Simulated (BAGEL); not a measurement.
# SiH3Cl (SiClH3), run twice

Aim: the harmonic vibrations of SiH3Cl (SiClH3) at RI-MP2/def2-SV(P) (density fitting with svp-jkfit).

Program for the calculation: BAGEL 1.2.2.

8 further runs of the same task are left out: 6 that didn't finish, 2 set aside as unsound or not needed.

## (1) Starting point

SiH3Cl has 5 atoms, charge 0, and is taken as a singlet. SMILES: `[H][Si]([H])([H])Cl`. The coordinates come from a GFN2-xTB relaxation.

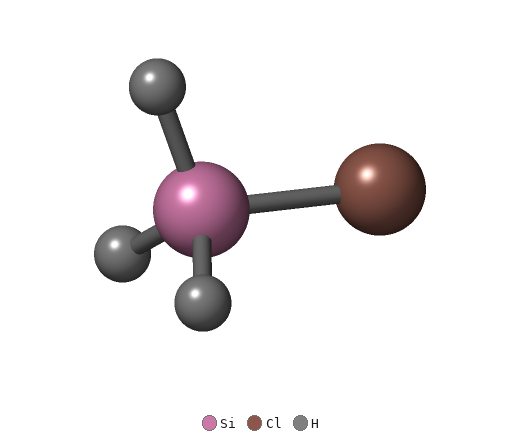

The structure, seen from a chosen angle (silicon pink, chlorine brown, hydrogen grey).

## (2) The input as first written

Contents of job.json:

```json
{ "bagel" : [

{
  "title" : "molecule",
  "basis" : "def2-sv_p_.json",
  "df_basis" : "svp-jkfit",
  "geometry" : [
    { "atom" : "Si", "xyz" : [     0.00054802,     0.00366607,    -0.24454946 ] },
    { "atom" : "Cl", "xyz" : [     0.02020117,    -0.03938189,     3.55387564 ] },
    { "atom" : "H", "xyz" : [     2.61222511,     0.02118383,    -1.12421697 ] },
    { "atom" : "H", "xyz" : [    -1.32422558,     2.27466334,    -1.07049206 ] },
    { "atom" : "X", "xyz" : [    -1.30872983,    -2.26015024,    -1.11463606 ] }
  ]
},

{
  "title" : "hessian",
  "method" : [
    { "title" : "mp2", "ncore" : 10 }
  ]
}

]}
```

On the command line:

```
$ BAGEL_NUM_THREADS=1 BAGEL job.json > job.out
```

Log:

```text
* using 1 threads per process

  ===============================================================
  ===============================================================

  ERROR: EXCEPTION RAISED:  Unknown Atom number in a basis set file. Requested: x
```

It took 0.18 s on 1 thread of Arm Neoverse V2, shared host.

## (3) Reading the log

The program refused the input.

The log says `ERROR: EXCEPTION RAISED:  Unknown Atom number in a basis set file. Requested: x`. The fault: the input names an element that the program doesn't know.

## (4) Try two

Contents of input.json:

```json
{ "bagel": [

{
  "title": "molecule",
  "basis": "def2-sv_p_.json",
  "df_basis": "svp-jkfit",
  "geometry": [
    { "atom": "Si", "xyz": [     0.00054802,     0.00366607,    -0.24454946 ] },
    { "atom": "Cl", "xyz": [     0.02020117,    -0.03938189,     3.55387564 ] },
    { "atom": "H", "xyz": [     2.61222511,     0.02118383,    -1.12421697 ] },
    { "atom": "H", "xyz": [    -1.32422558,     2.27466334,    -1.07049206 ] },
    { "atom": "H", "xyz": [    -1.30872983,    -2.26015024,    -1.11463606 ] }
  ]
},

{
  "title": "hessian",
  "method": [
    {
      "title": "mp2",
      "ncore": 10
    }
  ]
}

]}
```

The basis set def2-SV(P) is read from a file made from the Basis Set Exchange's data (not shown).

On the command line:

```
$ BAGEL_NUM_THREADS=1 BAGEL input.json > input.out
```

Log:

```text
* using 1 threads per process

  ===============================================================
  ===============================================================

  *** Geometry ***

  { "atom" : "Si", "xyz" : [      0.000548,      0.003666,     -0.244549 ] },
  { "atom" : "Cl", "xyz" : [      0.020201,     -0.039382,      3.553876 ] },
  { "atom" : "H", "xyz" : [      2.612225,      0.021184,     -1.124217 ] },
  { "atom" : "H", "xyz" : [     -1.324226,      2.274663,     -1.070492 ] },
  { "atom" : "H", "xyz" : [     -1.308730,     -2.260150,     -1.114636 ] },

  Number of auxiliary basis functions:      310

  Since a DF basis is specified, we compute 2- and 3-index integrals:
    o Being stored without compression. Storage requirement is 0.004 GB

  Number of basis functions:       42
  Number of electrons      :       34

    * METHOD: MOLECULE                             0.05

[... 26 lines left out ...]
  ++ Mass Weighted Hessian ++
[... 24 lines left out ...]
  ++ Symmetrized Mass Weighted Hessian ++
[... 24 lines left out ...]
 Mass Weighted Hessian Eigenvalues
[... 2 lines left out ...]
  ++ Mass Weighted Hessian Eigenvectors ++
[... 31 lines left out ...]
                                    6                   7                   8                   9                  10                  11
      Freq (cm-1)              627.72              629.18              645.70              931.17              931.25              959.37

 IR Int. (km/mol)               38.39               38.61               66.02               81.26               81.14              338.26
[... 16 lines of this table left out ...]
               14             0.14591             0.69869             0.12839             0.06116            -0.23253            -0.52283

                                   12                  13                  14
      Freq (cm-1)             2486.19             2501.35             2501.92

 IR Int. (km/mol)               56.76              119.04              118.90
[... 16 lines of this table left out ...]
               14            -0.18161            -0.24731             0.00216

  ** CAUTION ** Reference object being created by Hessian is only valid for printing!

    * METHOD: HESSIAN                             15.74

  ===============================================================
```

Run time: 16 s. Hardware: 1 thread of Arm Neoverse V2, shared host.

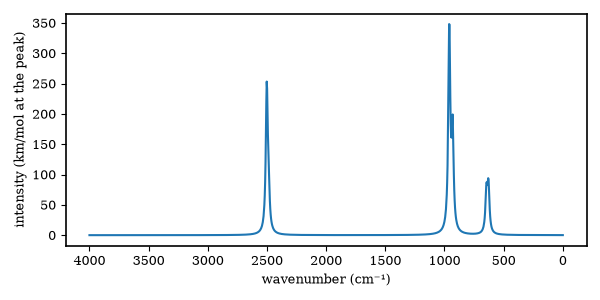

Harmonic infrared spectrum, unscaled, lines broadened by 10 cm⁻¹.

## (5) Summary of results

Level: RI-MP2/def2-SV(P) (density fitting with svp-jkfit).

| quantity | value |
| --- | --- |
| lowest harmonic wavenumber | 628 cm⁻¹ |
| highest harmonic wavenumber | 2502 cm⁻¹ |
| zero-point energy | 73.1 kJ/mol |

All 9 modes are real. The vibrations are taken at a shape not relaxed at this level, so they aren't the harmonic values of a minimum.
